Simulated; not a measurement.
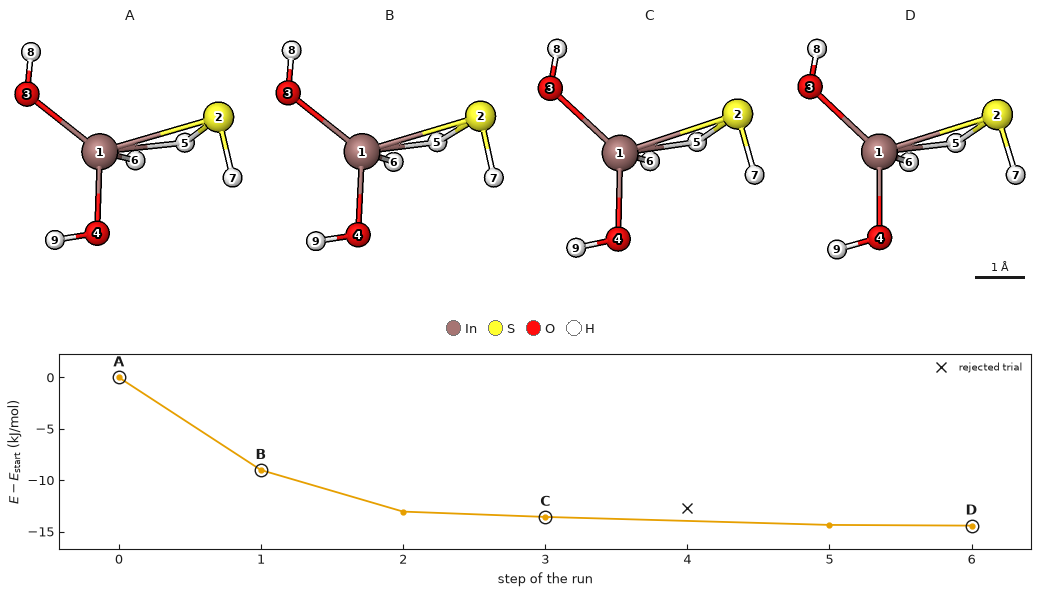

Frames of a constrained relaxation of InH₅SO₂, marked on the history of the run. The picture is a ball-and-stick view, seen at a tilt.

The reaction that was planned forms In1–H6, S2–H5 and breaks In1–S2, H5–H6 (atoms numbered from 1 in input order).

The calculation used an electronic-structure code, RKS PBE0-D4/def2-SVP. Set-up: held fixed: the distance between atoms 1 (In) and 6 (H), the distance between atoms 2 (S) and 5 (H), the distance between atoms 1 (In) and 2 (S), the distance between atoms 5 (H) and 6 (H), counting from 1; force threshold 0.04 eV/Å; at most 150 steps.

Q: Describe the path.

A: The largest moves after the best rigid fit, 0.22 Å, are those of H5 and H8. Largest moves by element: H 0.22 Å, O 0.17 Å, In 0.06 Å, S 0.06 Å. Near-neighbour distances that change, for instance: In1–H5 2.293 → 2.120 Å, In1–O3 1.953 → 1.995 Å, S2–H7 1.326 → 1.354 Å, O3–H8 0.955 → 0.964 Å. Among the angles between lasting bonds that change: O3–In1–O4 116.2° → 124.1°, In1–S2–H5 60.7° → 54.9°, S2–In1–O3 124.8° → 119.0°. After 5 accepted moves (6 points after the start) the energy has fallen by 14.4 kJ/mol. The largest force component left free by the constraints goes from 0.9 to 0.015 eV/Å. The line search rejected the trial step at point 4 of the run, counted from 0. The run took 30 s on 4 threads of Intel Xeon @ 2.50GHz, with other jobs on the host. From step 0 to 1: H5 moves most (0.21 Å), energy −9.01 kJ/mol. From step 1 to 3: H8 moves most (0.16 Å), energy −4.56 kJ/mol. From step 3 to 6: H9 moves most (0.07 Å), energy −0.85 kJ/mol.

```tsv
step	E − E(0), kJ/mol	largest force component, eV/Å	note
0	0.00	0.8959	
1	-9.01	0.3897	
2	-13.05	0.1203	
3	-13.57	0.2360	
4	-12.68	0.5171	rejected
5	-14.34	0.0704	
6	-14.41	0.0148
```
